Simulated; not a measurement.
**GaN (honeycomb multilayer): the gap up the ladder of methods**

Aim: the gap of GaN (honeycomb multilayer) at several levels of theory on one structure, with the time that each takes.

Program: an electronic-structure code. Level of theory: density functionals, hybrids and G0W0, plane waves, PAW. Results are calculated unless marked as measured.

## (1) Set-up

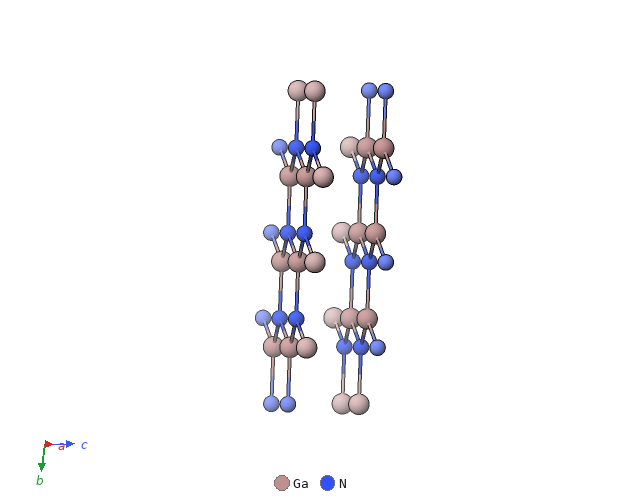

The starting structure, seen from the side, with the c axis across the page (gallium pink, nitrogen blue). 2×3×1 cells are drawn. Some periodic images of atoms are drawn too.

The cell holds 4 atoms: 2 Ga and 2 N. Cell: a = 3.267 Å, b = 3.267 Å, c = 28.100 Å, α = 90.0°, β = 90.0°, γ = 120.0°. Regions: layer 1 (GaN-hc), 2 atoms (1 Ga and 1 N); layer 2 (GaN-hc), 2 atoms (1 Ga and 1 N). Vacuum lies along c.

The structure was relaxed with PBE-D3(BJ). The runs that relaxed it are not among those shown. The Coulomb interaction is cut off across the vacuum.

## (2) PBE on the 6×6×1 mesh

Levels along a band path, at the cheap level, show where the edges lie and whether the meshes to come will hold them.

This step: DFT, PBE, plane waves, PAW; PAW set soft_1.

Contents of input.yaml:

```yaml
crystal:
  lattice:
    - [3.2666589808, 0.0, 0.0]
    - [-1.6333294904, 2.8290096629, 0.0]
    - [0.0, 0.0, 28.1]
  atoms:
    - { symbol: Ga, position: [0.3333333333, 0.6666666667, 0.4589576017] }
    - { symbol: "N", position: [0.6666666667, 0.3333333333, 0.456421385] }
    - { symbol: Ga, position: [0.6666666667, 0.3333333333, 0.5410423983] }
    - { symbol: "N", position: [0.3333333333, 0.6666666667, 0.543578615] }
  periodic: [true, true, false]
kpoints:
  mp_grid: { grid: [6, 6, 1] }
  band_path:
    path:
      - [0, 0, 0]
      - [0.5, 0, 0]
      - [0.3333333333333, 0.3333333333333, 0]
      - [0, 0, 0]
    npoints: 10
hamiltonian:
  xc: pbe
  pseudopotentials: { kind: paw, paw: { folder: soft_1 } }
scf:
  occupations: { method: fermi_dirac, width: 0.02 }
  n_extra_bands: 5
output:
  eigenvalues: true
  write_density: true
  write_potential: true
  elf: true
  volumetric_format: npy
```

Launch:

```console
> dft run input.yaml --threads 4 --pin off --max-ram 17510MiB --backend cpu --events-out ev --progress --plain --runs-dir out
```

Numbers of over 12 decimals in the logs are rounded to 6 here.

Output:

```text
scf.n_extra_bands = 5 over 18 filled bands (N_el = 36.0): the run solves 23 bands
Engine: dft, aarch64-unknown-linux-gnu
Pseudopotentials: kind: paw
Pseudopotential: Ga, paw, valence charge 13, recommended cutoff 420 eV (normal), soft_1/Ga.paw
Pseudopotential: N, paw, valence charge 5, recommended cutoff 420 eV (normal), soft_1/N.paw
Functional definition: PBE
  parameter kappa = 0.804
  parameter beta = 0.066725
  exchange = pbe_x(kappa = kappa, mu = beta*pi^2/3)
  correlation = pbe_c(beta = beta)
Crystal: 4 atoms, lattice volume = 259.684 Å³
Basis set: ecut = 420 eV, 5169 PW (Γ)
Bands: 23, of which v1, the nominal top of the filled ones, is band 18 counted from 1 (17 counted from 0)
Symmetry: 12 space group operations
Space group: P-3m1 (ITA 164), of the structure as read, at distance tolerance 6.4e-5 Å
k-points: 7 of 36
Non-local potential: Ga, projectors of the file, l = 0: 2, l = 1: 2, l = 2: 3, l = 3: 1
Non-local potential: N, projectors of the file, l = 0: 2, l = 1: 2, l = 2: 1
PAW form: soft (Blöchl's): semilocal exchange-correlation on the pseudo side does not see the compensation charge
PAW one-centre angular grid: Ga, 590 points (default); XC on 64 Gauss nodes
PAW one-centre angular grid: N, 110 points (default); XC on 64 Gauss nodes
Initial density: superposition of atomic densities (neutral atoms: chi_scale 0, normalization atom)
Initial wavefunctions: pseudopotential atomic-orbital guess
Functional: x = pbe(κ = 0.804, μ = 0.219515), c = pbe(β = 0.066725)
SCF iter   1: F=—  HF=-8339.372227 eV  |F-HF|=—  |Δ(HF+E_count)|=         —  Δρ=7.25e-2  dr2=1.67e1  ethr=3.10e-3  ⟨swp⟩=10.1  Hψ=1036  notcnv=0
preconditioner: auto → none  [insulator: Δε(μ)=3.920 eV  Ē_g=15.917 eV  σ=0.020 eV  W_gap=1.00  n_scr=16 (ndim 8)  ℏωp=13.8 eV  f_vac=0.756  D(μ)=0.00/eV (n_scr^D=0)  ε∞_Penn≈1.8]
SCF iter   2: F=—  HF=-8336.012610 eV  |F-HF|=—  |Δ(HF+E_count)|=    3.36e0  Δρ=4.93e-2  dr2=5.14e0  ethr=3.10e-3  ⟨swp⟩=4.3  Hψ=473  notcnv=0  defer=7
SCF iter   3: F=—  HF=-8334.674030 eV  |F-HF|=—  |Δ(HF+E_count)|=    1.34e0  Δρ=1.19e-2  dr2=1.96e-1  ethr=3.10e-3  ⟨swp⟩=3.4  Hψ=426  notcnv=0  defer=7
SCF iter   4: F=—  HF=-8334.710954 eV  |F-HF|=—  |Δ(HF+E_count)|=   3.69e-2  Δρ=4.20e-3  dr2=1.51e-1  ethr=5.44e-4  ⟨swp⟩=5.3  Hψ=472  notcnv=0  defer=7
SCF iter   5: F=—  HF=-8334.661856 eV  |F-HF|=—  |Δ(HF+E_count)|=   4.91e-2  Δρ=1.25e-3  dr2=7.23e-3  ethr=4.19e-4  ⟨swp⟩=4.6  Hψ=404  notcnv=0  defer=7
SCF iter   6: F=—  HF=-8334.659767 eV  |F-HF|=—  |Δ(HF+E_count)|=   2.09e-3  Δρ=3.93e-4  dr2=4.12e-4  ethr=2.01e-5  ⟨swp⟩=3.7  Hψ=406  notcnv=0  defer=7
SCF iter   7: F=—  HF=-8334.659844 eV  |F-HF|=—  |Δ(HF+E_count)|=   7.62e-5  Δρ=3.42e-4  dr2=5.97e-4  ethr=1.14e-6  ⟨swp⟩=3.6  Hψ=409  notcnv=0  defer=7
SCF iter   8: F=—  HF=-8334.659622 eV  |F-HF|=—  |Δ(HF+E_count)|=   2.21e-4  Δρ=4.75e-5  dr2=5.73e-6  ethr=1.14e-6  ⟨swp⟩=2.9  Hψ=317  notcnv=0  defer=7
SCF iter   9: F=—  HF=-8334.659625 eV  |F-HF|=—  |Δ(HF+E_count)|=   3.00e-6  Δρ=8.28e-6  dr2=2.61e-7  ethr=1.59e-8  ⟨swp⟩=3.0  Hψ=348  notcnv=0  defer=7
SCF iter  10: F=-8334.659625 eV  HF=-8334.659625 eV  |F-HF|=2.03e-9  |Δ(HF+E_count)|=   1.18e-7  Δρ=7.52e-7  dr2=1.53e-9  ethr=2.78e-10  ⟨swp⟩=15.6  Hψ=865  notcnv=0
SCF 1 converged in 10 iterations: F = -8334.659625 eV  dr2 = 1.53e-9
[...]
NSCF: frozen V_eff on 31 k-points
WARN: The output density's exchange-correlation potential varies sharply where the density is thin. Do not read a vacuum level from v_tot or v_xc, or from such a field of the output density. On a cell that repeats whose density bears no net charge and no dipole along the vacuum's axis use v_es (v_loc + v_h of the components); under efield.dipole_correction with no amplitude use v_es + v_field, which holds any externa [...]
SCF converged after 10 iterations
Free energy (F): -8334.659625 eV
Harris-Foulkes:  -8334.659625 eV  (|F-HF|=2.03e-9)
Internal energy: -8334.659625 eV  (E = F + TS)
E sigma→0 (E₀):  -8334.659625 eV
Fermi energy:    -4.322500 eV
--- Per-component energies (eV) ---
  E_band       = -547.223430
  E_kinetic    = 478.836558
  E_local      = -73914.500455  (includes V_loc(G=0)·N_el)
  E_nonlocal   = -110.378039
  E_hartree    = 37063.869965
  E_xc         = -243.336410
  E_vxc        = -259.951013  (∫ρ·V_xc dr)
  E_paw        = -4247.383656  (= ΣΔE_a)
  E_vpaw       = -868.970787  (= ΣTr[D̂ρ^β])
  E_aug_tail   = 0.001391  (compensation charges beyond the density's cutoff)
  E_ewald      = 32638.231022
  E_smearing   = -0.000000  (= −TS)
  E_closure    = 0.000000  (closes the sum)
  Σ components = -8334.659625   (vs F -8334.659625, Δ=0.00e0)
--- Band table (eV; the first three rows and the last of 7) ---
  k-point 0: bands = [... 14 lower, -6.2516, -6.2516, -5.6725, -5.6725, -3.2904, -1.6961 (-1.6960°), -0.5524 (-0.5553°), -0.2365, ... 1 higher]
  k-point 1: bands = [... 14 lower, -7.3363, -6.7954, -6.0793, -5.7244, -1.9285, -1.0085 (-1.0085°), 0.0929 (0.0891°), 0.3227, ... 1 higher]
  k-point 2: bands = [... 14 lower, -7.8029, -7.6975, -6.8247, -5.4283, -0.9581, -0.4908, 0.4890 (0.4891°), 1.4897, ... 1 higher]
  k-point 6: bands = [... 14 lower, -10.3622, -9.0111, -6.0216, -6.0216, 0.6992, 0.6992, 2.4330, 2.5477, ... 1 higher]
  ° read free of the cell's end (the report's vacuum.weakly_bound_levels)
```

The job ended after 1.7 s (4 threads of Arm Neoverse V2, shared host; peak memory 0.52 GiB; 6.2 s of CPU time).

Numbers from this step:

| Quantity | Value |
| --- | --- |
| filled bands | 18 |
| gap | 2.041 eV |
| valence top at | k = (0.200, 0.200, 0.000) |
| conduction bottom at | Γ |
| least direct gap | 2.382 eV |
| cell height | 28.10 Å |
| thickness between outer atoms | 2.449 Å |
| ionisation potential (top face) | 5.331 eV |
| electron affinity (top face) | 3.290 eV |

The gap is indirect, with the least direct gap 0.34 eV higher.

## (3) PBE+SOC on the 6×6×1 mesh

Spin-orbit coupling can split or shift the edges; a non-collinear run measures by how much.

This step: DFT, PBE with spin-orbit coupling, plane waves, PAW; PAW set soft_1.

Contents of input.yaml:

```yaml
crystal:
  lattice:
    - [3.2666589808, 0.0, 0.0]
    - [-1.6333294904, 2.8290096629, 0.0]
    - [0.0, 0.0, 28.1]
  atoms:
    - { symbol: Ga, position: [0.3333333333, 0.6666666667, 0.4589576017] }
    - { symbol: "N", position: [0.6666666667, 0.3333333333, 0.456421385] }
    - { symbol: Ga, position: [0.6666666667, 0.3333333333, 0.5410423983] }
    - { symbol: "N", position: [0.3333333333, 0.6666666667, 0.543578615] }
  periodic: [true, true, false]
kpoints:
  mp_grid: { grid: [6, 6, 1] }
  band_path:
    path:
      - [0.0, 0.0, 0.0]
      - [0.5, 0.0, 0.0]
      - [0.3333333333, 0.3333333333, 0.0]
      - [0.2, 0.2, 0.0]
    npoints: 1
hamiltonian:
  xc: pbe
  pseudopotentials: { kind: paw_fr, paw: { folder: soft_1 } }
scf:
  occupations: { method: fixed }
  n_extra_bands: 10
magnetization:
  noncollinear: true
  spin_orbit: true
output:
  eigenvalues: true
```

Output:

```text
[...]
non-collinear run that drives no moment, with spin-orbit: no starting moment large enough to seed its density (crystal.atoms[].spin), no starting occupations that ask for one, no magnetisation constraint and no magnetic field, so the semilocal B_xc is pinned to zero
Crystal: 4 atoms, lattice volume = 259.684 Å³
Basis set: ecut = 420 eV, 5169 PW (Γ)
Bands: 46, of which v1, the nominal top of the filled ones, is band 36 counted from 1 (35 counted from 0)
Symmetry: 12 space group operations + 12 with time reversal
[...]
k-points: 7 of 36
Projection manifold: j_resolved (fully-relativistic pseudo-atomic orbitals)
[...]
SCF iter   1: F=—  HF=-8339.530292 eV  |F-HF|=—  |Δ(HF+E_count)|=         —  Δρ=7.25e-2  dr2=1.67e1  dr2_m=0.00e0 (ungated)  ethr=3.10e-3  |M|=0.00e0 ∫|m|=0.00e0 μB  |m|>n=0.0e0 m-floor=0.0e0 τ_xc=0.0e0  β_m=0.30  ⟨swp⟩=6.3  Hψ=874  notcnv=0  defer=38
[...]
site 0: m = (+0.0000, +0.0000, +0.0000) μB, |m| = 0.0000 μB  (R = 0.78 Å)
  site 1: m = (+0.0000, +0.0000, +0.0000) μB, |m| = 0.0000 μB  (R = 0.78 Å)
  site 2: m = (+0.0000, +0.0000, +0.0000) μB, |m| = 0.0000 μB  (R = 0.78 Å)
  site 3: m = (+0.0000, +0.0000, +0.0000) μB, |m| = 0.0000 μB  (R = 0.78 Å)
Free energy (F): -8334.820066 eV
[...]
Internal energy: -8334.820066 eV  (E = F + TS)
E sigma→0 (E₀):  -8334.820066 eV
Fermi energy:    -5.395202 eV
[...]
--- Band table (eV; the first three rows and the last of 7) ---
  k-point 0: bands = [... 32 lower, -5.6773, -5.6773, -5.6692, -5.6692, -3.2906, -3.2906, -1.6963 (-1.6963°), -1.6963 (-1.6963°), ... 6 higher]
  k-point 1: bands = [... 32 lower, -6.0804, -6.0804, -5.7248, -5.7248, -1.9290, -1.9290, -1.0090 (-1.0090°), -1.0090 (-1.0090°), ... 6 higher]
  k-point 2: bands = [... 32 lower, -6.8259, -6.8259, -5.4287, -5.4287, -0.9592, -0.9592, -0.4915, -0.4915, ... 6 higher]
  k-point 6: bands = [... 32 lower, -6.0253, -6.0253, -6.0188, -6.0188, 0.6957, 0.6957, 0.6988, 0.6988, ... 6 higher]
  ° read free of the cell's end (the report's vacuum.weakly_bound_levels)
[key lines of the parts left out:]
SCF converged after 8 iterations
Magnetization: |M| = 0.0000 μB,  M = (+0.0000, +0.0000, +0.0000) μB
```

Wall time 6 s (4 threads); peak memory 1 GiB; 23 s of CPU time.

Numbers from this step:

* gap: 2.041 eV
* valence top at: k = (0.200, 0.200, 0.000)
* conduction bottom at: Γ
* least direct gap: 2.379 eV
* cell height: 28.10 Å
* thickness between outer atoms: 2.449 Å
* ionisation potential (top face): 5.331 eV
* electron affinity (top face): 3.290 eV

The gap is that of PBE.

## (4) HSE06 on the 6×6×1 mesh

The screened hybrid is the usual rung above semilocal functionals: a quarter of exact exchange, cut off beyond a few ångström.

This step: DFT, HSE06, plane waves, PAW; PAW set soft_1.

input.yaml: that of step 3 with these lines changed.

```diff
@@ -21,11 +21,12 @@
 hamiltonian:
-  xc: pbe
-  pseudopotentials: { kind: paw_fr, paw: { folder: soft_1 } }
+  xc: hse06
+  pseudopotentials: { kind: paw, paw: { folder: soft_1 } }
 scf:
   occupations: { method: fixed }
-  n_extra_bands: 10
-magnetization:
-  noncollinear: true
-  spin_orbit: true
+  n_extra_bands: 5
 output:
   eigenvalues: true
+  write_density: true
+  write_potential: true
+  elf: true
+  volumetric_format: npy
```

Output:

```text
[...]
davidson cushion auto → on  (no smearing: the cushion is to keep the highest requested band from converging to the state above it; pin scf.eigensolver.cushion to override)
Crystal: 4 atoms, lattice volume = 259.684 Å³
Basis set: ecut = 420 eV, 5169 PW (Γ)
Bands: 23, of which v1, the nominal top of the filled ones, is band 18 counted from 1 (17 counted from 0)
[... 1 set-up line as in the run before ...]
[...]
k-points: 7 of 36
[...]
k-point 0: bands = [... 14 lower, -6.9861, -6.9861, -6.3439, -6.3439, -2.7370, -1.0444, -0.2626, -0.0851, ... 1 higher]
  k-point 1: bands = [... 14 lower, -8.0654, -7.5620, -6.7739, -6.4182, -1.3966, -0.5122, 0.4918, 0.5790, ... 1 higher]
  k-point 2: bands = [... 14 lower, -8.6771, -8.5197, -7.5653, -6.1374, -0.3877, 0.1627, 1.0076, 1.9520, ... 1 higher]
  k-point 6: bands = [... 14 lower, -11.3640, -9.9152, -6.7776, -6.7776, 1.3837, 1.3837, 2.9943, 3.6256, ... 1 higher]
  the weakly bound empty levels are not read free of the cell's end (exact_exchange)
[key lines of the parts left out:]
Free energy (F): -8335.519721 eV
Fermi energy:    -6.092373 eV
```

Run time: 36 s. Hardware: 4 threads; peak memory 3 GiB; 2.2 min of CPU time.

This step gave:

```yaml
gap: 3.300 eV
valence_top_at: k = (0.200, 0.200, 0.000)
conduction_bottom_at: Γ
least_direct_gap: 3.607 eV
ionisation_potential_top_face: 6.037 eV
electron_affinity_top_face: 2.737 eV
```

The gap stands +1.26 eV against PBE.

## (5) G0W0@PBE, 6×6×1 mesh, 309 empty bands, screening to 65 eV, PAW set soft_1 files

Now the one-shot GW correction: screening in the RPA, then the self-energy of the levels asked for. This step takes PAW set soft_1 files.

This step: G0W0 on PBE, plane waves, PAW; PAW set soft_1.

Contents of input.yaml:

```yaml
crystal:
  lattice:
    - [3.2666589808, 0.0, 0.0]
    - [-1.6333294904, 2.8290096629, 0.0]
    - [0.0, 0.0, 28.1]
  atoms:
    - { symbol: Ga, position: [0.3333333333, 0.6666666667, 0.4589576017] }
    - { symbol: "N", position: [0.6666666667, 0.3333333333, 0.456421385] }
    - { symbol: Ga, position: [0.6666666667, 0.3333333333, 0.5410423983] }
    - { symbol: "N", position: [0.3333333333, 0.6666666667, 0.543578615] }
  periodic: [true, true, false]
kpoints:
  mp_grid: { grid: [6, 6, 1] }
hamiltonian:
  xc: pbe
  pseudopotentials: { kind: paw, paw: { folder: soft_1 } }
scf:
  occupations: { method: fixed }
  convergence: { dr2_threshold: 1.0e-10 }
gw:
  n_empty_bands: 309
  ecut_chi: 65.0
  qp_bands: [v2, c2]
  qp_kpoints: band_edges
  screening: { model: contour_deformation }
```

Output:

```text
[...]
Crystal: 4 atoms, lattice volume = 259.684 Å³
Basis set: ecut = 420 eV, 5169 PW (Γ)
Bands: 22, of which v1, the nominal top of the filled ones, is band 18 counted from 1 (17 counted from 0)
[... 1 set-up line as in the run before ...]
[...]
k-points: 7 of 36
[...]
1    20     -1.0085    -8.2771    -2.9338   -12.3023  0.7948     0.1161     0.0830  root
[...]
6    17     -6.0216   -21.1646     3.2893   -17.1519  0.7429    -6.7590    -6.7449  root
     6    18     -6.0216   -21.1646     3.2893   -17.1519  0.7429    -6.7590    -6.7449  root
     6    19      0.6992    -6.7948    -3.7958   -11.5710  0.7807     1.7071     1.6796  root
     6    20      0.6992    -6.7948    -3.7958   -11.5710  0.7807     1.7071     1.6796  root
[key lines of the parts left out:]
SCF converged after 13 iterations
Free energy (F): -8334.659625 eV
Fermi energy:    -5.394707 eV
```

It took 41 s on 4 threads; peak memory 1.6 GiB.

Numbers from this step:

```yaml
bands_summed: 327
plane_waves_in_the_screening_matrix: 301
g0w0_gap_on_the_mesh: 3.707 eV
k_of_the_valence_top: 0.1667, 0.1667, 0
k_of_the_conduction_bottom: 0, 0, 0
starting_gap_on_the_mesh: 2.104 eV
least_direct_g0w0_gap_on_the_computed_points: 3.987 eV
```

The gap on the mesh goes from 2.10 eV to 3.71 eV, a correction of +1.60 eV. Between the two edge states, bare exchange in place of the xc potential would open the gap by 7.74 eV, and correlation takes back 6.14 eV. The start differs from the 2.04 eV found before because this mesh misses an edge.

## (6) The ladder

Times are wall times on 4 threads of Arm Neoverse V2, shared host, good to a factor of about two. G0W0 rows are gaps on the mesh, lowered by the amount that the mesh misses the start's edges, a rough step that assumes the same correction there, and left as they are where G0W0 moved an edge. Each GW time includes its own self-consistent start, and the row with a band path holds that path's cost.

| level | mesh | empty bands, cutoff | gap (eV) | least direct gap (eV) | time |
| --- | --- | --- | --- | --- | --- |
| PBE | 6×6×1 | - | 2.04 | 2.38 | 1.7 s |
| PBE+SOC | 6×6×1 | - | 2.04 | 2.38 | 6 s |
| HSE06 | 6×6×1 | - | 3.30 | 3.61 | 36 s |
| G0W0@PBE | 6×6×1 | 309, 65 eV | 3.64 | - | 41 s |

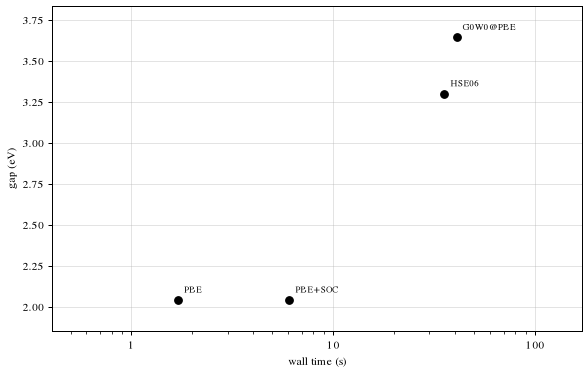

Gap against wall time for each level.

## (7) What came out

* PBE: 2.04 eV
* PBE+SOC: 2.04 eV
* HSE06: 3.30 eV
* G0W0@PBE: 3.64 eV (327 bands)
* how G0W0 is read: gap on the mesh, lowered by the amount that the mesh misses the start's edges, a rough step that assumes the same correction there
* known limits: not at the basis limit; coarse mesh for a sheet; no spin-orbit coupling

What this shows: No functional comes within 0.25 eV of G0W0@PBE. Of the functionals, HSE06 lies nearest G0W0@PBE (−0.34 eV). Spin-orbit coupling changes the PBE gap by +0.0003 eV; only rows marked SOC hold it. Bands and cutoff are finite, so the gap is not at the basis limit. The miss can reach some tenths of an eV and take either sign; the mesh is an error of its own. The mesh in the plane is coarse for a sheet; gap and any exciton binding can still move on denser ones.

[Paths, hosts, dates, memory and timing lines, banners, echoed tables and standing remarks are left out of the program output.]

[Logs are printed without paths, hosts, clocks, repeated set-up lines and the standing remarks that a program may print on its own settings, such as how far it seeks lower states.]

[Runs of the session that timed out or met a known fault of the program may be left out.]

[Cells called generated may have been cut or substituted from an entry of the Crystallography Open Database or the Materials Project.]

[Hosts, paths, dates, database ids (printed as entryN), source tags and the programs' standing remarks are cut or masked in the printed files.]
